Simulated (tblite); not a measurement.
# GeH2Br2F (charge −1): frequency calculation

System: GeH2Br2F, charge −1.
Method: GFN2-xTB harmonic vibrations, gas phase (tblite 0.8.0).

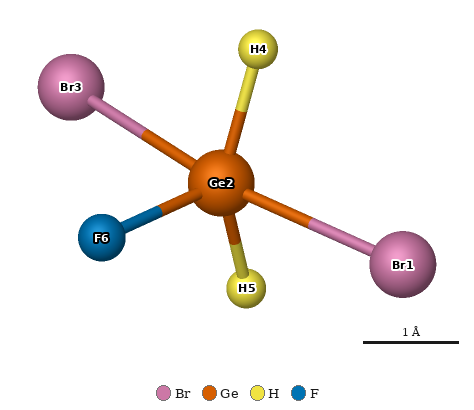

Figure 1. The structure as given in the input (ball-and-stick view, seen at a tilt; atoms are numbered from 1 in the order of the input). Sticks mark near contacts.

**Input**
```
{"job": {"kind": "ir", "xc": "GFN2-xTB", "basis": "xTB"}, "charge": -1, "multiplicity": 1}
Br    -2.417759     0.236468     0.236064
Ge     0.063611     0.149596     0.148793
Br     2.480919    -0.367448    -0.118482
H      0.028269    -0.826901     1.315427
H     -0.029499     0.282344    -1.364548
F      0.313295     1.776367     0.816661
```

The first line tells a small driver script what to run in tblite; the rest is the geometry in Å.

Hardware: 1 CPU thread, shared host.

Launched with:
```bash
OMP_NUM_THREADS=1 python <driver script> task.json out
```

**Log**
```
mode    cm-1     km/mol
  1      34.6      5.09
  2     130.2     26.80
  3     153.3      0.07
  4     157.3      0.28
  5     211.5    142.84
  6     416.4     95.31
  7     450.2     43.83
  8     497.2    110.09
  9     902.6   1237.28
 10     913.8      7.30
 11    1638.2     27.83
 12    1778.9    430.88
ZPE 43.568  H(298)-E 64.642  G(298)-E -44.327 kJ/mol  S 365.48 J/(mol K)
```

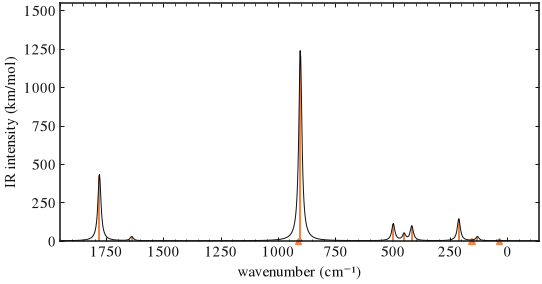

Figure 2. Harmonic infrared spectrum, unscaled: sticks (degenerate modes added up, dark ones marked on the axis) with a Lorentzian envelope of 16 cm⁻¹ full width, scaled to the tallest stick. 12 modes from 35 to 1779 cm⁻¹, none imaginary. The strongest line is at 903 cm⁻¹ (1237 km/mol). All modes, in cm⁻¹ (km/mol): 35 (5.1), 130 (27), 153 (0.1), 157 (0.3), 212 (143), 416 (95), 450 (44), 497 (110), 903 (1237), 914 (7.3), 1638 (28), 1779 (431).

**Key numbers**

- outcome: converged
- total energy: −442.1964 eV
- zero-point energy: 10.4130 kcal/mol
- peak memory: 0.3 GiB

The GFN2-xTB harmonic vibrations run behind this (6 atoms in its input) took 0.27 s of wall time on one thread of Intel Xeon Platinum 8259CL. The machine was shared with other jobs, which can slow a run.
